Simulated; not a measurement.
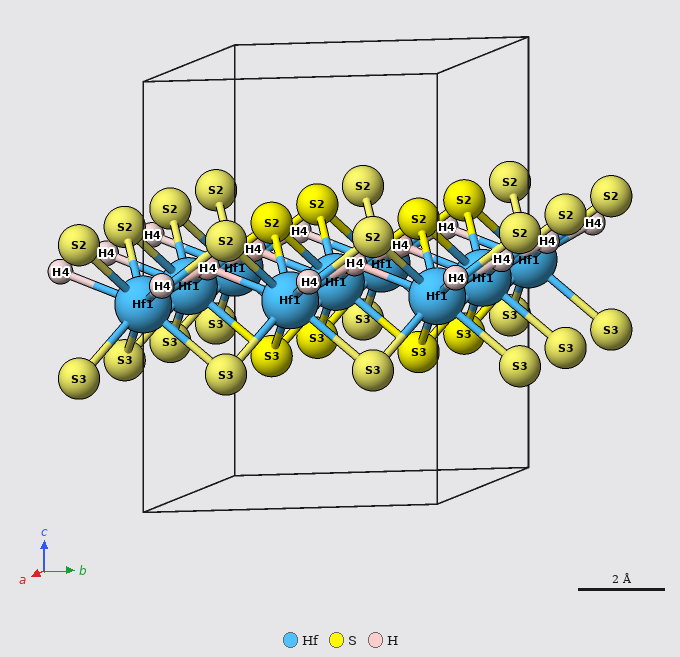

**Figure 1.** The structure as given in the input (ball-and-stick view of the 2 × 2 repeat of the cell, with the vacuum cut short, seen slightly off an axis; neighbours outside the cell are drawn fainter; atoms are numbered from 1 in the order of the input). An atom can appear more than once, as a periodic image.

**Geometry relaxation, with input and output: HfHS2 (part 1 of 4)**

- system: HfHS2 (slab, 4 atoms in the cell)
- method: DFT PBE+D3(BJ), scalar-relativistic, plane waves, PAW, PAW set soft_1, spin-polarised

The input holds or restrains some coordinates. Forces given for the steps count only the free coordinates. Figures and captions count atoms from 1; the log counts them from 0 in places.

## The program's output
```
Engine: dft, x86_64-unknown-linux-gnu
Pseudopotentials: kind: paw
Pseudopotential: Hf, paw, valence charge 26, recommended cutoff 420 eV (normal), [file]
Pseudopotential: S, paw, valence charge 6, recommended cutoff 420 eV (normal), [file]
Pseudopotential: H, paw, valence charge 1, recommended cutoff 420 eV (normal), [file]
Functional definition: PBE
  parameter kappa = 0.804
  parameter beta = 0.06672455060314922
  exchange = pbe_x(kappa = kappa, mu = beta*pi^2/3)
  correlation = pbe_c(beta = beta)
Crystal: 4 atoms, lattice volume = 199.208 Å³
Basis set: ecut = 420 eV, 3873 PW (Γ), exchange–correlation on 48×48×250 points (8 copies of the dense FFT grid, shifted against one another)
Bands: 24, of which v1, the nominal top of the filled ones, is band 20 counted from 1 (19 counted from 0)
Symmetry: 6 space group operations
k-points: 12 of 81 (time reversal used)
Non-local potential: Hf, projectors of the file, l = 0: 3, l = 1: 2, l = 2: 2, l = 3: 3
Non-local potential: S, projectors of the file, l = 0: 2, l = 1: 2, l = 2: 1
Non-local potential: H, projectors of the file, l = 0: 2, l = 1: 1
PAW form: soft (Blöchl's): semilocal exchange-correlation on the pseudo side does not see the compensation charge
PAW one-centre angular grid: Hf, 590 points (default); XC on 64 Gauss nodes
PAW one-centre angular grid: S, 110 points (default); XC on 64 Gauss nodes
PAW one-centre angular grid: H, 110 points (default); XC on 64 Gauss nodes
Initial density: superposition of atomic densities (neutral atoms: chi_scale 0, normalization atom)
Starting moments: Σ|m| = 1 μB on 1 of 4 sites
Initial wavefunctions: pseudopotential atomic-orbital guess
Functional: x = pbe(κ = 0.804, μ = 0.2195149727645171), c = pbe(β = 0.06672455060314922)
SCF iter   1: F=—  HF=-17546.080418 eV  |F-HF|=—  |Δ(HF+E_count)|=         —  Δρ=1.58e-2 (↑1.42e-2 ↓1.58e-2)  dr2=2.24e0  dr2_m=1.13e-1  M=0.624 μB ∫|m|=0.630 μB  β_m=0.30  ethr=3.10e-3  p=0.000 e·Å  D=2.80e-6 V/Å  ΔV_dip=-0.00 eV  dr2_dipole=1.19e-1  V_vac-E_F(+/−)=7.62/7.62 eV  ⟨swp⟩=9.8  Hψ=3530  notcnv=0
efield: sawtooth ramp at fractional position 0.7788 (placed from the atoms, in the widest stretch of the axis that holds none; the zero of the levels goes with the place), width 0.0400; the density the first Hamiltonian is built on has a dipole p = 0.000 e·Å; the dipole correction subtracts the counter field D = 2.80e-6 V/Å, which shifts the + side's vacuum level by -0.00 eV against the − side's; the planar-averaged density in the ramp window peaks in size at 3.6e-6 e/Å³
preconditioner: auto → LDOS  [metal: Δε(μ)=0.053 eV  Ē_g=11.545 eV  σ=0.050 eV  W_gap=0.49  n_scr=18 (ndim 8)  ℏωp=14.6 eV  f_vac=0.648  D(μ)=3.31/eV (n_scr^D=10)]
spin=Collinear: LDOS preconditioning applied to the charge; magnetization (m = ρ↑ − ρ↓) channel mixes plain (no charge-response kernel on spin).
SCF iter   2: F=—  HF=-17545.981020 eV  |F-HF|=—  |Δ(HF+E_count)|=   9.94e-2  Δρ=1.29e-2 (↑9.86e-3 ↓1.29e-2)  dr2=1.08e0  dr2_m=8.76e-2  M=0.550 μB ∫|m|=0.555 μB  β_m=0.30  ethr=3.10e-3  p=-0.000 e·Å  D=-1.77e-4 V/Å  ΔV_dip=0.00 eV  dr2_dipole=8.23e-2  V_vac-E_F(+/−)=7.44/7.43 eV  ⟨swp⟩=2.2  Hψ=945  notcnv=0  defer=8  κ⁻¹=1.0e0(r=1)
preconditioner: auto → Resta (q_TF=auto, 2.079 Å⁻¹)  ε∞=2.6  [insulator: Δε(μ)=0.067 eV  Ē_g=11.694 eV  σ=0.050 eV  W_gap=0.65  n_scr=18 (ndim 8)  ℏωp=14.6 eV  f_vac=0.649  D(μ)=2.08/eV (n_scr^D=8)  ε∞_Penn≈2.6  vacuum switching on, ρ_ref=9.9e-3 e/Å³]
spin=Collinear: Resta preconditioning applied to the charge; magnetization (m = ρ↑ − ρ↓) channel mixes plain (no charge-response kernel on spin).
SCF iter   3: F=—  HF=-17545.904058 eV  |F-HF|=—  |Δ(HF+E_count)|=   7.70e-2  Δρ=8.73e-3 (↑6.31e-3 ↓8.73e-3)  dr2=2.07e-1  dr2_m=6.81e-2  M=0.553 μB ∫|m|=0.555 μB  β_m=0.30  ethr=2.76e-3  p=0.036 e·Å  D=3.31e-2 V/Å  ΔV_dip=-0.62 eV  dr2_dipole=1.30e-2  V_vac-E_F(+/−)=6.61/7.23 eV  ⟨swp⟩=3.2  Hψ=1033  notcnv=0  defer=8  κ⁻¹=4.7e-2(r=2)
SCF iter   4: F=—  HF=-17545.969483 eV  |F-HF|=—  |Δ(HF+E_count)|=   6.54e-2  Δρ=7.41e-3 (↑4.65e-3 ↓7.41e-3)  dr2=8.34e-2  dr2_m=4.81e-2  M=0.433 μB ∫|m|=0.437 μB  β_m=0.30  ethr=5.32e-4  p=0.024 e·Å  D=2.19e-2 V/Å  ΔV_dip=-0.41 eV  dr2_dipole=8.54e-3  V_vac-E_F(+/−)=6.76/7.17 eV  ⟨swp⟩=2.7  Hψ=958  notcnv=0  defer=9  κ⁻¹=1.3e-2(r=3)
SCF iter   5: F=—  HF=-17546.016905 eV  |F-HF|=—  |Δ(HF+E_count)|=   4.74e-2  Δρ=4.93e-3 (↑4.21e-3 ↓4.93e-3)  dr2=2.17e-2  dr2_m=3.59e-2  M=0.359 μB ∫|m|=0.363 μB  β_m=0.30  ethr=2.14e-4  p=0.044 e·Å  D=4.04e-2 V/Å  ΔV_dip=-0.75 eV  dr2_dipole=2.41e-3  V_vac-E_F(+/−)=6.51/7.27 eV  ⟨swp⟩=3.0  Hψ=1073  notcnv=0  defer=9  κ⁻¹=1.6e-3(r=4)
SCF iter   6: F=—  HF=-17546.042117 eV  |F-HF|=—  |Δ(HF+E_count)|=   2.52e-2  Δρ=3.93e-3 (↑3.47e-3 ↓3.93e-3)  dr2=7.95e-3  dr2_m=2.39e-2  M=0.316 μB ∫|m|=0.320 μB  β_m=0.30  ethr=5.55e-5  p=0.049 e·Å  D=4.42e-2 V/Å  ΔV_dip=-0.82 eV  dr2_dipole=8.59e-4  V_vac-E_F(+/−)=6.42/7.25 eV  ⟨swp⟩=2.0  Hψ=744  notcnv=0  defer=9  κ⁻¹=7.3e-4(r=5)
SCF iter   7: F=—  HF=-17546.059844 eV  |F-HF|=—  |Δ(HF+E_count)|=   1.77e-2  Δρ=3.10e-3 (↑3.10e-3 ↓2.76e-3)  dr2=1.34e-3  dr2_m=1.56e-2  M=0.290 μB ∫|m|=0.293 μB  β_m=0.30  ethr=2.04e-5  p=0.057 e·Å  D=5.19e-2 V/Å  ΔV_dip=-0.97 eV  dr2_dipole=2.24e-4  V_vac-E_F(+/−)=6.25/7.22 eV  ⟨swp⟩=2.9  Hψ=1234  notcnv=0  defer=10  κ⁻¹=1.1e-5(r=6)
SCF iter   8: F=—  HF=-17546.070286 eV  |F-HF|=—  |Δ(HF+E_count)|=   1.04e-2  Δρ=2.37e-3 (↑2.35e-3 ↓2.37e-3)  dr2=2.28e-4  dr2_m=1.01e-2  M=0.268 μB ∫|m|=0.271 μB  β_m=0.85  ethr=3.43e-6  p=0.055 e·Å  D=4.97e-2 V/Å  ΔV_dip=-0.93 eV  dr2_dipole=5.16e-5  V_vac-E_F(+/−)=6.26/7.19 eV  ⟨swp⟩=2.5  Hψ=862  notcnv=0  defer=10
Mixer restart at iter 8: flushing history
spin-set hold released at iteration 8 (site moments contracting): the magnetisation degrees of freedom join the quasi-Newton model from the next iteration; the mixer history was flushed
SCF iter   9: F=—  HF=-17546.084503 eV  |F-HF|=—  |Δ(HF+E_count)|=   1.42e-2  Δρ=1.01e-3 (↑9.17e-4 ↓1.01e-3)  dr2=1.15e-4  dr2_m=1.68e-3  M=0.258 μB ∫|m|=0.260 μB  β_m=1.20  ethr=5.84e-7  p=0.056 e·Å  D=5.09e-2 V/Å  ΔV_dip=-0.95 eV  dr2_dipole=1.56e-7  V_vac-E_F(+/−)=6.23/7.18 eV  ⟨swp⟩=4.0  Hψ=1433  notcnv=0  defer=8  κ⁻¹=1.0e0(r=1)
density mixer auto → broyden: no gap read (density of states about μ 1.21 of a free-electron gas's, 18 screened modes)
SCF iter  10: F=—  HF=-17546.087545 eV  |F-HF|=—  |Δ(HF+E_count)|=   3.04e-3  Δρ=1.21e-4 (↑1.09e-4 ↓1.21e-4)  dr2=6.86e-5  dr2_m=1.46e-5  M=0.252 μB ∫|m|=0.253 μB  β_m=1.20  ethr=2.96e-7  p=0.056 e·Å  D=5.11e-2 V/Å  ΔV_dip=-0.95 eV  dr2_dipole=1.05e-5  V_vac-E_F(+/−)=6.21/7.16 eV  ⟨swp⟩=3.9  Hψ=1375  notcnv=0  defer=8  κ⁻¹=6.6e-2(r=2)
SCF iter  11: F=—  HF=-17546.087894 eV  |F-HF|=—  |Δ(HF+E_count)|=   3.50e-4  Δρ=5.79e-5 (↑5.42e-5 ↓5.79e-5)  dr2=2.57e-5  dr2_m=7.12e-7  M=0.250 μB ∫|m|=0.251 μB  β_m=1.20  ethr=1.76e-7  p=0.057 e·Å  D=5.16e-2 V/Å  ΔV_dip=-0.96 eV  dr2_dipole=3.49e-7  V_vac-E_F(+/−)=6.21/7.17 eV  ⟨swp⟩=2.0  Hψ=845  notcnv=0  defer=8  κ⁻¹=8.0e-3(r=3)
SCF iter  12: F=—  HF=-17546.088134 eV  |F-HF|=—  |Δ(HF+E_count)|=   2.40e-4  Δρ=3.45e-5 (↑3.17e-5 ↓3.45e-5)  dr2=8.20e-6  dr2_m=3.95e-8  M=0.249 μB ∫|m|=0.250 μB  β_m=1.20  ethr=4.01e-8  p=0.057 e·Å  D=5.16e-2 V/Å  ΔV_dip=-0.96 eV  dr2_dipole=5.42e-7  V_vac-E_F(+/−)=6.20/7.17 eV  ⟨swp⟩=19.8  Hψ=7106  notcnv=0  κ⁻¹=1.2e-3(r=4)
SCF iter  13: F=—  HF=-17546.088279 eV  |F-HF|=—  |Δ(HF+E_count)|=   1.45e-4  Δρ=1.61e-5 (↑1.61e-5 ↓1.45e-5)  dr2=1.50e-6  dr2_m=2.14e-8  M=0.249 μB ∫|m|=0.250 μB  β_m=1.20  ethr=2.10e-8  p=0.057 e·Å  D=5.18e-2 V/Å  ΔV_dip=-0.97 eV  dr2_dipole=3.09e-8  V_vac-E_F(+/−)=6.20/7.17 eV  ⟨swp⟩=14.4  Hψ=6288  notcnv=0  κ⁻¹=1.8e-4(r=5)
SCF iter  14: F=-17546.088299 eV  HF=-17546.088299 eV  |F-HF|=4.80e-7  |Δ(HF+E_count)|=   1.99e-5  Δρ=7.00e-6 (↑7.00e-6 ↓6.97e-6)  dr2=3.31e-7  dr2_m=4.50e-9  M=0.249 μB ∫|m|=0.250 μB  ethr=3.84e-9  p=0.057 e·Å  D=5.19e-2 V/Å  ΔV_dip=-0.97 eV  dr2_dipole=1.40e-8  V_vac-E_F(+/−)=6.20/7.17 eV  ⟨swp⟩=13.1  Hψ=5559  notcnv=0
SCF 1 converged in 14 iterations: F = -17546.088299 eV  dr2 = 3.31e-7
  greatest PAW one-centre occupation: 0.999 electrons in one spin orbital (limit 2), on the Hf atom at site 0 (counted from 0), in its partial waves of l = 0
relax step   1: F+E_penalty+E_count = -17546.08829910 eV  Δ(F+E_penalty+E_count) = +0.000e0 eV  max|allowed force component| = 3.895e-1 eV/Å  Δτ_max = 0.0000 Å  (14 SCF iters, dr2 threshold 1.56e-5 eV, accepted)
Initial density: handed on by an earlier stage of this run
Starting moments: Σ|m| = 1 μB on 1 of 4 sites; this step starts from the density that it was given
Initial wavefunctions: those handed on with the density
iter 1 solved again at ethr=4.31e-4 eV; its pass at ethr=3.10e-3 eV (dr2=1.68e-1 eV) is discarded
```

The PBE+D3(BJ) relaxation behind this (4 atoms in its input) took 83 s on one thread of Intel Xeon 6975P-C (Granite Rapids), with a peak memory of 0.5 GiB. Launch command: `dft run input.yaml --threads 1 --pin off --max-ram 3072MiB --backend cpu --events-out ev --progress --plain --runs-dir out`. The host was shared, so the time is rough. The program was a development build.
